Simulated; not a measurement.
# The band structure of puckered SnS 3 layers

Puckered SnS 3 layers; a = 4.168 Å and b = 4.037 Å in the plane. The bands below were computed with PBE (a plane-wave cutoff of 420 eV and 10 × 12 × 1 k-points). Zero is the top of the valence band.

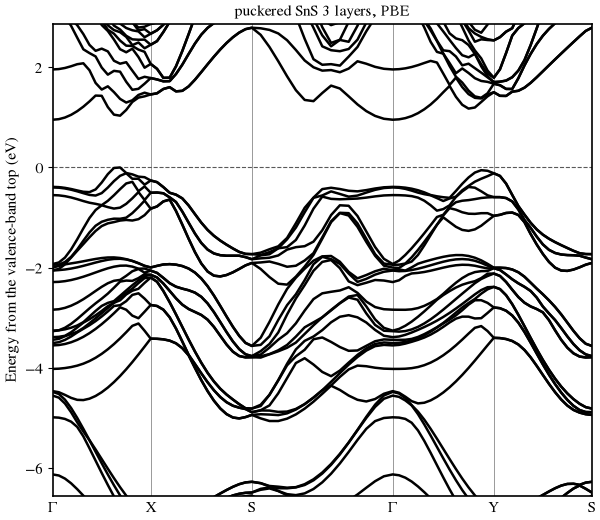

## Exercises

1. Where on the path is the highest filled state?
2. Where does the lowest empty state lie?
3. Is the gap on this path direct, and how large is it?

## Answers

1. Between X and Γ (about 31 % of the way from X).
2. At Γ.
3. Indirect, 0.95 eV; the smallest vertical gap is 1.03 eV.

PBE as a rule gives too small a gap, so the measured one is probably larger. Spin–orbit coupling is left out.

Cost of the run (SCF, bands and DOS, PBE-D3(BJ), SnS, 12 atoms, k-mesh 10×12×1, cutoff 420 eV): 71 s of wall time on 4 threads of Intel Xeon Platinum 8559C (Emerald Rapids), shared host.
